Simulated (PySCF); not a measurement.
# C₂H₁₁NSi₂ (SMILES C[SiH](C)[SiH2]N): what the fields show

The calculation's input:

```
{"job": {"kind": "uv", "xc": "CAM-B3LYP", "basis": "def2-SVPD", "ip": true, "dynamic": true}, "charge": 0, "multiplicity": 1}
C     -1.714207    -1.259400    -0.299390
Si    -0.818491     0.011672     0.767871
C     -0.965769     1.730557    -0.004172
Si     1.439220    -0.606027     0.913344
N      2.041515    -0.598784    -0.726306
H     -1.218090    -1.330792    -1.280052
H     -2.768052    -0.982349    -0.458445
H     -1.685048    -2.257276     0.164488
H     -1.421742     0.044318     2.142089
H     -0.438582     2.487003     0.597342
H     -0.536914     1.741844    -1.019072
H     -2.022050     2.032912    -0.082902
H      2.180655     0.279843     1.882967
H      1.593843    -2.004537     1.427403
H      2.956612    -0.996750    -0.913162
H      1.923479     0.250495    -1.269270
```

Run with:

```sh
OMP_NUM_THREADS=1 python probes_run.py task.json out
```

Geometry: PBE0-D3(BJ)/def2-SVP.

All numbers below come from CAM-B3LYP/def2-SVPD, SCF density, gas phase (PySCF).

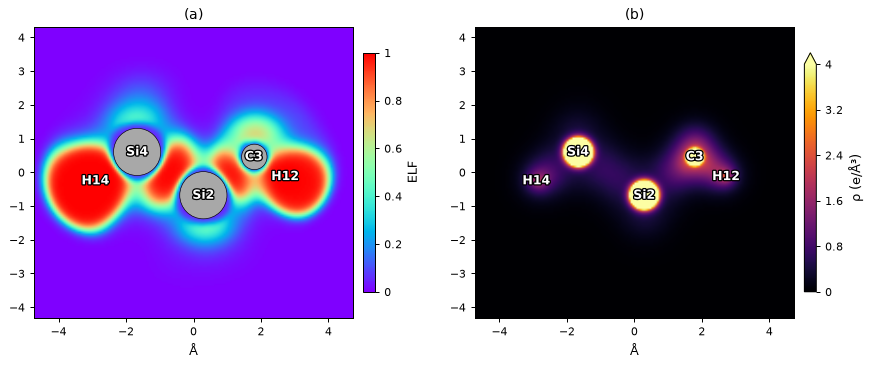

Figure 1. (a) ELF; (b) total electron density on the plane of atoms Si2, C3 and H12. Grey discs cover the atomic cores in the ELF map.

### What does the map show?

Atoms in the plane: Si, C and H. C–Si (1.89 Å): ρ at the midpoint is about 0.94 e/Å³; the ELF peaks at about 0.95 between the atoms; localised, covalent bonding. Si–Si (2.35 Å): ρ at the midpoint is about 0.68 e/Å³; the ELF peaks at about 1 between the atoms: localised, covalent bonding. C–H (1.10 Å): ρ at the midpoint is about 1.9 e/Å³; the ELF climbs to about 1 towards the hydrogen, as it does in any bond to H: an ordinary covalent bond to hydrogen. Si–H (1.50 Å): the density is about 0.76 e/Å³ at the midpoint; the ELF climbs to about 1 towards the hydrogen.

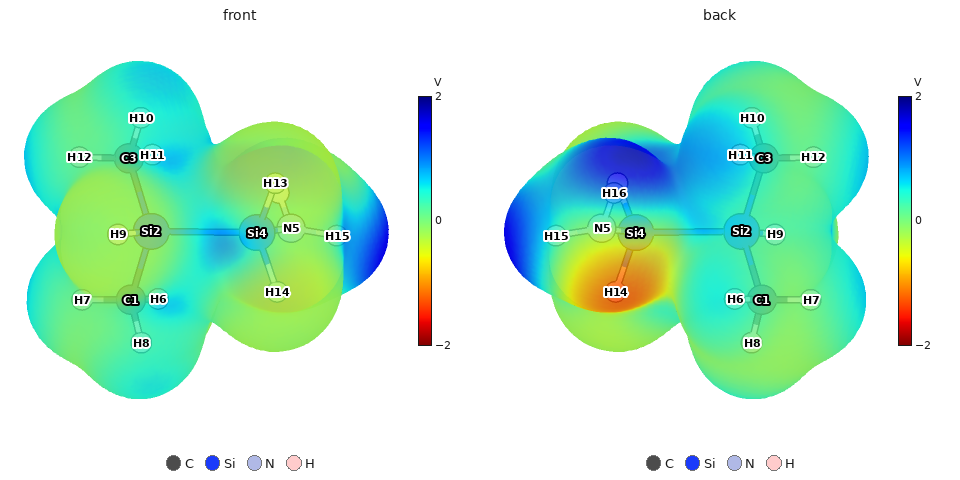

Figure 2. The molecular electrostatic potential painted on the density surface at 0.002 e/bohr³, seen from the front and from behind; the colour scale runs from red (negative) to blue (positive).

### Describe the electrostatic potential map.

The most negative region (about −1.3 V) lies over N5, the most positive (about +1.6 V) over H15 and H16. N5 is a likely acceptor of a hydrogen bond.

### How polar is the molecule by this calculation?

Its dipole moment is 1.35 D.

Time and hardware: the TDDFT CAM-B3LYP/def2-SVPD run behind this (16 atoms in its input) took 1.8 min of wall time on one thread of Arm Neoverse V2, with a peak memory of 1.1 GiB. The host was shared, so the time is rough.
